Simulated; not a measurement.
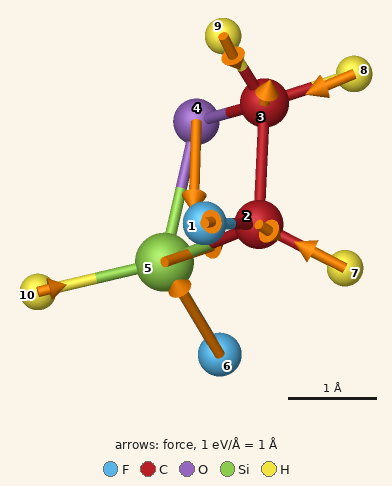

Starting geometry of C2H4F2OSi with the computed forces as orange arrows. A ball-and-stick model, seen from a free direction.

The start comes from PBE-D4/def2-SVP.

Computed with RKS PBE0-D4/def2-TZVP. Set-up: force threshold 0.005 eV/Å; at most 150 steps.

Q: Is this structure relaxed? If not, where do the atoms go?

A: It isn't relaxed: the largest force vector, on F6, is 1.43 eV/Å. The final displacements follow the starting forces only in part (cosine between the two patterns 0.74). The energy falls by 0.096 eV in 6 geometry steps. The largest force component goes from 1.2 to 0.0039 eV/Å. H10 moves most after the best rigid fit: 0.051 Å. By element the largest moves are H 0.051 Å, F 0.046 Å, O 0.027 Å, Si 0.025 Å, C 0.017 Å. Some distances before and after: Si5–F6 1.635 → 1.589 Å, O4–Si5 1.694 → 1.651 Å, C2–Si5 1.912 → 1.890 Å, C2–H7 1.112 → 1.091 Å.

The PBE0-D4/def2-TZVP relaxation behind this (10 atoms in its input) took 20 s on 4 threads of Intel Xeon Platinum 8488C. Launch command: `dft run in.yaml --threads 4 --pin off --events-out ev --progress --plain --max-ram 10444MiB`. The host was shared with other jobs. The program was a development build.
